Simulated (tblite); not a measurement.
# Run report: Ge$_{2}$SiH$_{6}$SOF, geometry relaxation (part 1 of 2)

System: Ge$_{2}$SiH$_{6}$SOF, multiplicity 2, SMILES [F][Ge]([O][GeH3])[S][SiH3].
Method: GFN2-xTB geometry optimisation, gas phase (tblite 0.8.0).

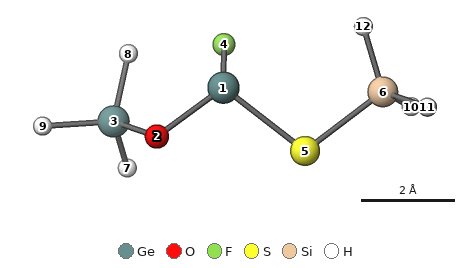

The input geometry (ball-and-stick view, seen at a tilt; atoms are numbered from 1 in the order of the input). Sticks mark near contacts. Bond lengths as drawn: F–Ge 1.76 Å, Ge–H 1.56 to 1.58 Å, Ge–O 1.78 to 1.80 Å, Ge–S 2.25 Å, H–Si 1.45 to 1.49 Å and S–Si 2.15 Å.

Summary:

```csv
quantity,value
outcome,converged
total energy,−567.0122 eV
hardware,"1 CPU thread, shared host"
wall time,7.9 s
peak memory,0.18 GiB
```

Input file:
```
{"job": {"kind": "relax", "xc": "GFN2-xTB", "basis": "xTB"}, "charge": 0, "multiplicity": 2}
Ge    -0.231449    -0.662274     0.742090
O     -1.514902    -1.617541    -0.075353
Ge    -2.790399    -0.449556    -0.476056
F     -0.641082     1.046286     0.829069
S      1.576573    -0.781754    -0.587011
Si     3.026866     0.521081     0.307641
H     -2.673346     0.101894    -1.929976
H     -2.698515     0.682243     0.597583
H     -4.207406    -1.129739    -0.357319
H      3.362562     1.588228    -0.617019
H      4.239129    -0.304091     0.506604
H      2.516041     1.022732     1.609591
```

The first line tells a small driver script what to run in tblite; the rest is the geometry in Å.

Launch command:
```bash
OMP_NUM_THREADS=1 python <driver script> task.json out
```

Log:
```
step      E/eV     max force
  0    -566.05579    2.276
  1    -566.23650    1.692
  2    -566.51007    0.743
  3    -566.54411    0.639
  4    -566.59450    0.618
  5    -566.62347    0.619
  6    -566.68109    0.545
  7    -566.72454    0.440
  8    -566.75356    0.383
  9    -566.76864    0.293
 10    -566.78274    0.302
 11    -566.79693    0.345
 12    -566.81212    0.380
 13    -566.82667    0.382
 14    -566.83782    0.290
 15    -566.84582    0.206
 16    -566.85040    0.144
 17    -566.85309    0.159
 18    -566.85617    0.159
 19    -566.86006    0.198
 20    -566.86445    0.212
 21    -566.86794    0.125
 22    -566.86996    0.114
 23    -566.87154    0.114
 24    -566.87372    0.187
 25    -566.87626    0.190
 26    -566.87847    0.118
 27    -566.88019    0.125
 28    -566.88216    0.126
 29    -566.88497    0.217
 30    -566.88835    0.231
 31    -566.89118    0.142
 32    -566.89286    0.097
 33    -566.89401    0.092
 34    -566.89549    0.128
 35    -566.89756    0.163
 36    -566.90018    0.174
 37    -566.90314    0.152
 38    -566.90624    0.195
 39    -566.90870    0.146
 40    -566.91002    0.106
 41    -566.91087    0.094
 42    -566.91165    0.085
 43    -566.91256    0.111
 44    -566.91359    0.100
 45    -566.91448    0.058
 46    -566.91485    0.024
 47    -566.91492    0.020
 48    -566.91498    0.015
 49    -566.91502    0.018
 50    -566.91510    0.020
 51    -566.91519    0.024
 52    -566.91530    0.029
 53    -566.91538    0.027
 54    -566.91543    0.018
 55    -566.91546    0.013
 56    -566.91549    0.014
 57    -566.91553    0.020
 58    -566.91559    0.025
 59    -566.91566    0.026
 60    -566.91572    0.019
 61    -566.91576    0.015
 62    -566.91579    0.014
 63    -566.91584    0.028
 64    -566.91593    0.048
 65    -566.91611    0.064
 66    -566.91635    0.062
 67    -566.91653    0.033
 68    -566.91662    0.022
 69    -566.91667    0.023
 70    -566.91675    0.031
 71    -566.91691    0.048
 72    -566.91715    0.054
 73    -566.91739    0.050
 74    -566.91754    0.030
 75    -566.91761    0.021
 76    -566.91768    0.024
 77    -566.91778    0.035
 78    -566.91789    0.045
 79    -566.91799    0.037
 80    -566.91806    0.026
 81    -566.91810    0.020
 82    -566.91813    0.016
 83    -566.91815    0.011
 84    -566.91817    0.013
 85    -566.91819    0.021
 86    -566.91822    0.028
 87    -566.91826    0.029
 88    -566.91830    0.019
 89    -566.91833    0.014
 90    -566.91836    0.013
 91    -566.91839    0.022
 92    -566.91843    0.027
 93    -566.91849    0.026
 94    -566.91859    0.034
 95    -566.91872    0.041
 96    -566.91893    0.056
 97    -566.91922    0.071
 98    -566.91957    0.075
 99    -566.91990    0.073
100    -566.92022    0.090
101    -566.92077    0.066
102    -566.92223    0.086
103    -566.92462    0.145
104    -566.92701    0.136
105    -566.92944    0.156
106    -566.93196    0.136
107    -566.93378    0.151
108    -566.93566    0.117
109    -566.93784    0.148
110    -566.93994    0.212
111    -566.94276    0.234
112    -566.94699    0.181
113    -566.95148    0.117
114    -566.95164    0.180
115    -566.95422    0.077
116    -566.95478    0.048
117    -566.95519    0.044
118    -566.95547    0.047
119    -566.95573    0.048
120    -566.95614    0.038
121    -566.95636    0.036
122    -566.95650    0.031
123    -566.95663    0.042
124    -566.95679    0.046
125    -566.95693    0.031
126    -566.95707    0.027
127    -566.95722    0.030
128    -566.95741    0.034
129    -566.95760    0.037
130    -566.95773    0.033
131    -566.95781    0.024
132    -566.95787    0.026
133    -566.95794    0.018
134    -566.95801    0.020
135    -566.95808    0.024
136    -566.95817    0.020
137    -566.95825    0.021
138    -566.95831    0.020
139    -566.95835    0.018
140    -566.95839    0.017
141    -566.95842    0.016
142    -566.95845    0.014
143    -566.95848    0.016
144    -566.95854    0.022
145    -566.95862    0.030
146    -566.95873    0.031
147    -566.95882    0.022
148    -566.95888    0.020
149    -566.95893    0.021
150    -566.95901    0.023
151    -566.95915    0.032
152    -566.95937    0.045
153    -566.95963    0.047
154    -566.95994    0.043
155    -566.96038    0.055
156    -566.96111    0.087
157    -566.96220    0.135
158    -566.96355    0.156
159    -566.96473    0.148
160    -566.96331    0.149
161    -566.96598    0.058
162    -566.96621    0.045
163    -566.96687    0.062
164    -566.96725    0.059
165    -566.96773    0.072
166    -566.96801    0.044
167    -566.96823    0.046
168    -566.96856    0.043
169    -566.96906    0.052
170    -566.96962    0.052
171    -566.97009    0.066
172    -566.97066    0.084
173    -566.97121    0.083
174    -566.97185    0.065
175    -566.97246    0.071
176    -566.97338    0.100
177    -566.97463    0.118
178    -566.97556    0.100
179    -566.97676    0.101
180    -566.97774    0.115
181    -566.97808    0.224
182    -566.98016    0.190
183    -566.98185    0.090
184    -566.98505    0.129
185    -566.98845    0.183
186    -566.98448    0.403
187    -566.99292    0.247
188    -566.99666    0.084
189    -566.99819    0.123
190    -566.99954    0.162
191    -567.00130    0.080
192    -567.00222    0.175
193    -567.00327    0.083
194    -567.00380    0.073
195    -567.00452    0.055
196    -567.00512    0.039
197    -567.00530    0.033
198    -567.00542    0.023
199    -567.00549    0.017
200    -567.00554    0.023
201    -567.00554    0.023
202    -567.00612    0.015
203    -567.00622    0.082
204    -567.00666    0.023
205    -567.00695    0.013
206    -567.00723    0.067
207    -567.00760    0.038
208    -567.00801    0.029
209    -567.00820    0.076
210    -567.00875    0.031
211    -567.00945    0.040
212    -567.00992    0.062
213    -567.01060    0.060
214    -567.01105    0.069
215    -567.01142    0.049
216    -567.01149    0.060
217    -567.01187    0.045
218    -567.01192    0.045
219    -567.01207    0.022
220    -567.01212    0.013
221    -567.01216    0.020
222    -567.01218    0.011
223    -567.01218    0.012
224    -567.01219    0.006
```

Trajectory as extended XYZ (Å, eV, eV/Å), 18 of the 26 frames kept, from step=0 to step=224:
```
12
Properties=species:S:1:pos:R:3:forces:R:3 step=0 energy=-566.05579
Ge   -0.2314   -0.6623    0.7421    0.8850  -1.7290   1.1860
O    -1.5149   -1.6175   -0.0754   -0.4500   0.7510  -0.3140
Ge   -2.7904   -0.4496   -0.4761   -1.5020   0.4520  -0.1250
F    -0.6411    1.0463    0.8291    0.1880   1.3430  -0.0790
S     1.5766   -0.7818   -0.5870    0.3850  -0.1370  -0.6740
Si    3.0269    0.5211    0.3076    0.5830   0.1440   0.7510
H    -2.6733    0.1019   -1.9300    0.1960  -0.2860   0.5510
H    -2.6985    0.6822    0.5976   -0.5950  -0.5820  -0.6660
H    -4.2074   -1.1297   -0.3573    0.7860   0.0540  -0.0230
H     3.3626    1.5882   -0.6170   -0.1720   0.0760  -0.1370
H     4.2391   -0.3041    0.5066   -0.3830   0.0930  -0.0290
H     2.5160    1.0227    1.6096    0.0790  -0.1790  -0.4400
12
Properties=species:S:1:pos:R:3:forces:R:3 step=9 energy=-566.76864
Ge   -0.1369   -0.8542    0.8997    0.2610   0.0240  -0.0420
O    -1.5474   -1.2796   -0.0507   -0.1520  -0.2410  -0.0040
Ge   -2.9805   -0.3665   -0.5023    0.1350   0.1130  -0.0170
F    -0.4003    1.0027    0.8665    0.0750   0.0760   0.1670
S     1.7130   -0.7862   -0.6903   -0.0670  -0.0650   0.0680
Si    3.0870    0.5391    0.3238   -0.0700  -0.0050  -0.1700
H    -2.6244    0.0586   -1.9031   -0.2340   0.0020   0.1040
H    -3.0085    0.7387    0.5090   -0.2320   0.0710  -0.1650
H    -4.1606   -1.3031   -0.3671    0.1870   0.0260  -0.0660
H     3.2985    1.6116   -0.6502    0.0480  -0.1090   0.1340
H     4.2347   -0.3393    0.5411    0.0290   0.1220   0.0170
H     2.4895    0.9957    1.5735    0.0200  -0.0140  -0.0260
12
Properties=species:S:1:pos:R:3:forces:R:3 step=27 energy=-566.88019
Ge   -0.0449   -0.8558    0.8806   -0.0660   0.0610   0.0470
O    -1.5681   -1.1185    0.0332   -0.0060   0.0640  -0.0760
Ge   -3.0420   -0.3485   -0.5390    0.0460   0.0170   0.0310
F    -0.1598    1.0022    1.2040   -0.0170  -0.0850   0.0190
S     1.7586   -0.8783   -0.6952   -0.0160   0.0130   0.0200
Si    3.0972    0.5093    0.2904   -0.0030  -0.0110  -0.0290
H    -2.7535    0.0848   -1.9542   -0.0450  -0.0720   0.0920
H    -3.3376    0.8187    0.3598   -0.0160  -0.0460  -0.0530
H    -4.0686   -1.4449   -0.4160    0.0660   0.0560  -0.0460
H     3.3099    1.5730   -0.6804   -0.0060   0.0090  -0.0160
H     4.3035   -0.2709    0.5391    0.0220  -0.0200  -0.0030
H     2.4692    0.9464    1.5275    0.0400   0.0160   0.0140
12
Properties=species:S:1:pos:R:3:forces:R:3 step=36 energy=-566.90018
Ge   -0.0732   -0.8512    0.9627    0.0180   0.0420   0.0230
O    -1.5275   -0.9031   -0.0174   -0.0420  -0.0370  -0.0020
Ge   -3.0859   -0.3451   -0.5697    0.0270   0.0860  -0.0740
F    -0.0759    0.9691    1.4581   -0.0150  -0.0620   0.0030
S     1.7623   -0.8928   -0.6463   -0.1310  -0.1070  -0.0380
Si    3.1319    0.4916    0.2602    0.0550   0.0830   0.0380
H    -2.8286    0.0381   -1.9988   -0.0280   0.0230   0.0130
H    -3.5120    0.8106    0.2877    0.0010  -0.0300  -0.0350
H    -4.0229   -1.5140   -0.4623    0.0360  -0.0420   0.0490
H     3.3033    1.5422   -0.7301    0.0180   0.0390  -0.0410
H     4.3525   -0.2651    0.4996    0.0540  -0.0590  -0.0320
H     2.5401    0.9370    1.5061    0.0080   0.0640   0.0960
12
Properties=species:S:1:pos:R:3:forces:R:3 step=54 energy=-566.91543
Ge   -0.1158   -0.8560    1.0116   -0.0070   0.0040   0.0070
O    -1.5174   -0.7356   -0.0443    0.0040  -0.0130   0.0080
Ge   -3.1104   -0.3372   -0.6198    0.0090   0.0120  -0.0090
F    -0.0334    0.9035    1.6643    0.0060   0.0020   0.0020
S     1.7198   -0.9016   -0.5632    0.0040   0.0120   0.0000
Si    3.1568    0.4919    0.2542   -0.0040  -0.0050   0.0020
H    -2.8926    0.0326   -2.0578    0.0020  -0.0060   0.0000
H    -3.6430    0.8001    0.1991   -0.0080  -0.0050  -0.0010
H    -3.9284   -1.5883   -0.4617    0.0000   0.0040   0.0010
H     3.2937    1.5211   -0.7681   -0.0030   0.0040  -0.0070
H     4.3703   -0.3042    0.4080   -0.0040  -0.0020  -0.0050
H     2.6646    0.9911    1.5276    0.0010  -0.0090   0.0020
12
Properties=species:S:1:pos:R:3:forces:R:3 step=63 energy=-566.91584
Ge   -0.1166   -0.8556    1.0206   -0.0030   0.0050   0.0030
O    -1.5223   -0.7308   -0.0295    0.0080  -0.0010   0.0090
Ge   -3.1093   -0.3366   -0.6237    0.0000   0.0080  -0.0040
F    -0.0158    0.9046    1.6725   -0.0050  -0.0020  -0.0010
S     1.7146   -0.8938   -0.5668   -0.0040   0.0130   0.0090
Si    3.1560    0.4942    0.2538   -0.0150  -0.0240  -0.0010
H    -2.8810    0.0246   -2.0628    0.0020   0.0010   0.0120
H    -3.6581    0.7976    0.1895    0.0060   0.0040  -0.0110
H    -3.9272   -1.5870   -0.4663   -0.0040  -0.0140  -0.0030
H     3.2856    1.5252   -0.7673    0.0050   0.0110  -0.0030
H     4.3645   -0.3113    0.3960    0.0070   0.0070  -0.0050
H     2.6737    0.9865    1.5338    0.0020  -0.0080  -0.0050
```

Hardware used: one thread of Intel Xeon 6975P-C. The machine was shared with other jobs.
